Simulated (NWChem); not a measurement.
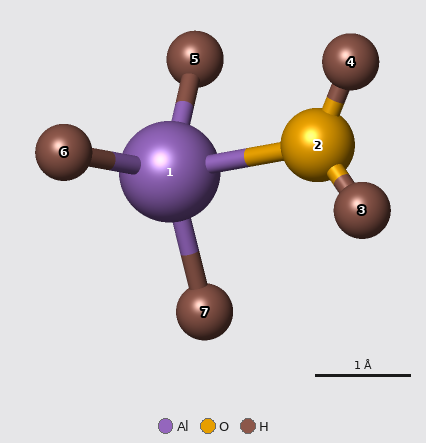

Fig. 1: The input geometry (ball-and-stick view, seen at a tilt; atoms are numbered from 1 in the order of the input). Sticks mark near contacts. Bond lengths as drawn: Al–H 1.57 Å, Al–O 1.89 Å and H–O 0.96 Å.

**Polarizability calculation, with input and output: AlH₅O (part 1 of 3)**

The run: polarizability calculation of AlH₅O (Al(H2O)H3). Method and program: PBE50/6-31G*, RKS (NWChem 7.3.0).

The geometry comes from this level: GFN2-xTB.

**The program's output**
```
Northwest Computational Chemistry Package (NWChem) 7.3.0
             --------------------------------------------------------

           Job information
           ---------------

    nwchem branch   = 7.3.0
    use scalapack   = T
    input           = calc.nw
    prefix          = calc.
    data base       = ./calc.db
    status          = startup
    nproc           =        1

           Memory information
           ------------------

    heap     =     72089594 doubles =      550.0 Mbytes
    stack    =     72089599 doubles =      550.0 Mbytes
    global   =    144179200 doubles =     1100.0 Mbytes (distinct from heap & stack)
    total    =    288358393 doubles =     2200.0 Mbytes
    verify   = yes
    hardfail = no

           Directory information
           ---------------------

  0 permanent = .
  0 scratch   = .

                                NWChem Input Module
                                -------------------

 Scaling coordinates for geometry "geometry" by  1.889725989
 (inverse scale =  0.529177249)

                             Geometry "geometry" -> ""
                             -------------------------

 Output coordinates in angstroms (scale by  1.889725989 to convert to a.u.)

  No.       Tag          Charge          X              Y              Z
 ---- ---------------- ---------- -------------- -------------- --------------
    1 Al                  13.0000     0.03817000    -0.06331000    -0.87800000
    2 O                    8.0000    -0.02494000     0.03811000     1.00906000
    3 H                    1.0000    -0.73470000    -0.31947000     1.55583000
    4 H                    1.0000     0.58796000     0.56818000     1.53129000
    5 H                    1.0000     1.60720000    -0.04011000    -0.97839000
    6 H                    1.0000    -0.73574000     1.24578000    -1.26953000
    7 H                    1.0000    -0.73795000    -1.42918000    -0.97026000

      Atomic Mass
      -----------

      Al                26.981540
      O                 15.994910
      H                  1.007825

 Effective nuclear repulsion energy (a.u.)      63.2074945258

            Nuclear Dipole moment (a.u.)
            ----------------------------
        X                 Y               Z
 ---------------- ---------------- ----------------
     0.5356617287    -0.9315404261    -6.5622246734

            XYZ format geometry
            -------------------
     7
 geometry
 Al                    0.03817000    -0.06331000    -0.87800000
 O                    -0.02494000     0.03811000     1.00906000
 H                    -0.73470000    -0.31947000     1.55583000
 H                     0.58796000     0.56818000     1.53129000
 H                     1.60720000    -0.04011000    -0.97839000
 H                    -0.73574000     1.24578000    -1.26953000
 H                    -0.73795000    -1.42918000    -0.97026000

 ==============================================================================
                                internuclear distances
 ------------------------------------------------------------------------------
       center one      |      center two      | atomic units |  angstroms
 ------------------------------------------------------------------------------
    2 O                |   1 Al               |     3.57316  |     1.89084
    3 H                |   2 O                |     1.82295  |     0.96467
    4 H                |   2 O                |     1.82174  |     0.96403
    5 H                |   1 Al               |     2.97142  |     1.57241
    6 H                |   1 Al               |     2.96750  |     1.57033
    7 H                |   1 Al               |     2.97383  |     1.57368
 ------------------------------------------------------------------------------
                         number of included internuclear distances:          6
 ==============================================================================

 ==============================================================================
                                 internuclear angles
 ------------------------------------------------------------------------------
        center 1       |       center 2       |       center 3       |  degrees
 ------------------------------------------------------------------------------
    2 O                |   1 Al               |   5 H                |    95.52
    2 O                |   1 Al               |   6 H                |   100.82
    2 O                |   1 Al               |   7 H                |    95.08
    5 H                |   1 Al               |   6 H                |   117.62
    5 H                |   1 Al               |   7 H                |   120.08
    6 H                |   1 Al               |   7 H                |   117.77
    1 Al               |   2 O                |   3 H                |   124.77
    1 Al               |   2 O                |   4 H                |   123.29
    3 H                |   2 O                |   4 H                |   111.38
 ------------------------------------------------------------------------------
                            number of included internuclear angles:          9
 ==============================================================================

 Summary of "ao basis" -> "" (cartesian)
 ------------------------------------------------------------------------------
       Tag                 Description            Shells   Functions and Types
 ---------------- ------------------------------  ------  ---------------------
 *                           6-31G*                   on all atoms

  pbe96 is a nonlocal functional; adding pw91lda local functional.
                              NWChem Property Module
                              ----------------------

                                 NWChem DFT Module
                                 -----------------

                      Basis "ao basis" -> "ao basis" (cartesian)
                      -----
  [basis functions not shown]

 Summary of "ao basis" -> "ao basis" (cartesian)
 ------------------------------------------------------------------------------
       Tag                 Description            Shells   Functions and Types
 ---------------- ------------------------------  ------  ---------------------
 Al                          6-31G*                  8       19   4s3p1d
 O                           6-31G*                  6       15   3s2p1d
 H                           6-31G*                  2        2   2s

 Summary of "ao basis" -> "ao basis" (cartesian)
 ------------------------------------------------------------------------------
       Tag                 Description            Shells   Functions and Types
 ---------------- ------------------------------  ------  ---------------------
 Al                          6-31G*                  8       19   4s3p1d
 O                           6-31G*                  6       15   3s2p1d
 H                           6-31G*                  2        2   2s

  Caching 1-el integrals

            General Information
            -------------------
          SCF calculation type: DFT
          Wavefunction type:  closed shell.
          No. of atoms     :     7
          No. of electrons :    26
           Alpha electrons :    13
            Beta electrons :    13
          Charge           :     0
          Spin multiplicity:     1
          Use of symmetry is: off; symmetry adaption is: off
          Maximum number of iterations:  50
          This is a Direct SCF calculation.
          AO basis - number of functions:    44
                     number of shells:    24
          Convergence on energy requested:  1.00D-06
          Convergence on density requested:  1.00D-05
          Convergence on gradient requested:  5.00D-04

              XC Information
              --------------
                     Hartree-Fock (Exact) Exchange  0.500
          PerdewBurkeErnzerhof Exchange Functional  0.500
            Perdew 1991 LDA Correlation Functional  1.000 local
           PerdewBurkeErnz. Correlation Functional  1.000 non-local

             Grid Information
             ----------------
          Grid used for XC integration:  fine
          Radial quadrature: Mura-Knowles
          Angular quadrature: Lebedev.
          Tag              B.-S. Rad. Rad. Pts. Rad. Cut. Ang. Pts.
          ---              ---------- --------- --------- ---------
          Al                  1.25      123           8.0       770
          O                   0.60       70           8.0       590
          H                   0.35       60          10.0       590
          Grid pruning is: on
          Number of quadrature shells:   493
          Spatial weights used:  Erf1

          Convergence Information
          -----------------------
          Convergence aids based upon iterative change in
          total energy or number of iterations.
          Levelshifting, if invoked, occurs when the
          HOMO/LUMO gap drops below (HL_TOL):  1.00D-02
          DIIS, if invoked, will attempt to extrapolate
          using up to (NFOCK): 10 stored Fock matrices.

                    Damping( 0%)  Levelshifting(0.5)       DIIS
                  --------------- ------------------- ---------------
          dE  on:    start            ASAP                start
          dE off:    2 iters         50 iters            50 iters

      Screening Tolerance Information
      -------------------------------
          Density screening/tol_rho:  1.00D-10
          AO Gaussian exp screening on grid/accAOfunc:  14
          CD Gaussian exp screening on grid/accCDfunc:  20
          XC Gaussian exp screening on grid/accXCfunc:  20
          Schwarz screening/accCoul:  1.00D-08

      Superposition of Atomic Density Guess
      -------------------------------------

 Sum of atomic energies:        -319.10416563

      Non-variational initial energy
      ------------------------------

 Total energy =    -319.622044
 1-e energy   =    -567.222577
 2-e energy   =     184.393038
 HOMO         =      -0.349874
 LUMO         =       0.020408

   Time after variat. SCF:      0.2

     ---------------------------------------------
      Total Density - Mulliken Population Analysis
     ---------------------------------------------

    Atom       Charge   Shell Charges
 -----------   ------   -------------------------------------------------------
    1 Al  13    12.60   2.00  2.00  5.97  0.84  1.06  0.26  0.29  0.17
    2 O    8     8.91   2.00  0.91  3.10  0.79  2.05  0.07
    3 H    1     0.43   0.34  0.09
    4 H    1     0.43   0.34  0.09
    5 H    1     1.21   0.50  0.71
    6 H    1     1.21   0.50  0.71
    7 H    1     1.21   0.50  0.71
   Time prior to 1st pass:      0.2

 Grid_pts file          = ./calc.gridpts.0
 Record size in doubles =  12289        No. of grid_pts per rec  =   3070
 Max. records in memory =    137        Max. recs in file   = *********

           Memory utilization after 1st SCF pass:
           Heap Space remaining (MW):       36.85            36848634
          Stack Space remaining (MW):       72.09            72089172

   convergence    iter        energy       DeltaE   RMS-Dens  Diis-err    time
 ---------------- ----- ----------------- --------- --------- ---------  ------
 d= 0,ls=0.0,diis     1   -320.4222775958 -3.84D+02  8.98D-03  2.36D-01     1.0
 d= 0,ls=0.0,diis     2   -320.4461854095 -2.39D-02  3.04D-03  5.73D-02     1.6
 d= 0,ls=0.0,diis     3   -320.4504437950 -4.26D-03  9.74D-04  9.50D-03     2.3
 d= 0,ls=0.0,diis     4   -320.4512936956 -8.50D-04  1.43D-04  7.30D-05     2.9
 d= 0,ls=0.0,diis     5   -320.4513019245 -8.23D-06  2.72D-05  1.16D-06     3.6
 d= 0,ls=0.0,diis     6   -320.4513021109 -1.86D-07  4.67D-06  1.50D-08     4.2

         Total DFT energy =     -320.451302110877
      One electron energy =     -569.260175170880
           Coulomb energy =      214.569453739977
    Exchange-Corr. energy =      -28.968075205794
 Nuclear repulsion energy =       63.207494525820

 Numeric. integr. density =       26.000000850279

     Total iterative time =      4.0s

                       DFT Final Molecular Orbital Analysis
                       ------------------------------------

 Vector    1  Occ=2.000000D+00  E=-5.687658D+01
              MO Center=  3.8D-02, -6.3D-02, -8.8D-01, r^2= 5.5D-03
   Bfn.  Coefficient  Atom+Function         Bfn.  Coefficient  Atom+Function
  ----- ------------  ---------------      ----- ------------  ---------------
     1      0.996903  1 Al s

 Vector    2  Occ=2.000000D+00  E=-1.978595D+01
              MO Center= -2.5D-02,  3.8D-02,  1.0D+00, r^2= 1.5D-02
   Bfn.  Coefficient  Atom+Function         Bfn.  Coefficient  Atom+Function
  ----- ------------  ---------------      ----- ------------  ---------------
    20      0.993499  2 O  s
```

Time and hardware: the NWChem run behind this (7 atoms in its input) took 18 s on one thread of Intel Xeon Platinum 8275CL (Skylake/Cascade Lake). Command: `nwchem calc.nw > calc.out`. The host was shared with other jobs.
